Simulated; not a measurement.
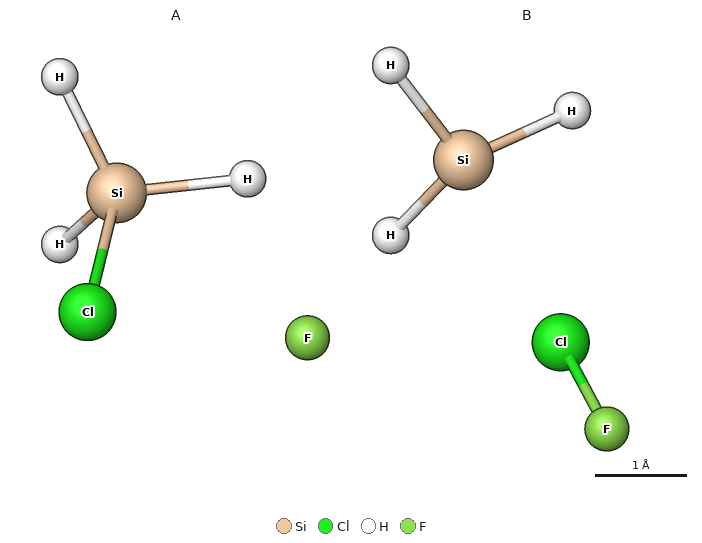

Two geometries of SiH$_{3}$ClF (multiplicity 2), drawn at one scale. One is the start of a relaxation, the other its converged end. Style: ball-and-stick. Shown from a free direction.

These are results of UKS BHLYP-D4/def2-SVP, not measurements. Settings: collinear spin; force threshold 0.03 eV/Å; at most 50 steps.

Question: Which geometry has the lower energy?

Answer: Structure A is the relaxed one. The run was meant to prepare an end point of a later path (reaction) calculation, from a guessed geometry; whether the relaxed structure still is that end point isn't judged here. After 23 accepted moves (24 points after the start) the energy has fallen by 258.9 kJ/mol. Largest force component: 2.5 eV/Å at the start, 0.016 eV/Å at the end. The line search rejected the trial step at point 13 of the run, counted from 0. The forces were under the threshold at step 8 (counted from 0), but the run went on from there. The largest move after the best rigid fit is that of the F atom, 1.67 Å. By element the largest moves are F 1.67 Å, Cl 1.45 Å, H 1.21 Å, Si 0.57 Å. Near-neighbour distances that change, for instance: Cl–Si 3.326 → 2.082 Å, Cl–F 1.581 → 2.478 Å, H–Si 1.478 → 1.471 Å. New bonds form, among them: Cl–Si (3.33 → 2.08 Å). Bonds break, among them: Cl–F (1.58 → 2.48 Å). Cost: 3.1 min on 1 thread of Arm Neoverse V1, on a shared host, peak memory 0.17 GiB.

Limits of the set-up: the start holds two separate molecules, 3.3 Å apart at their closest, whose relative position is a soft coordinate.
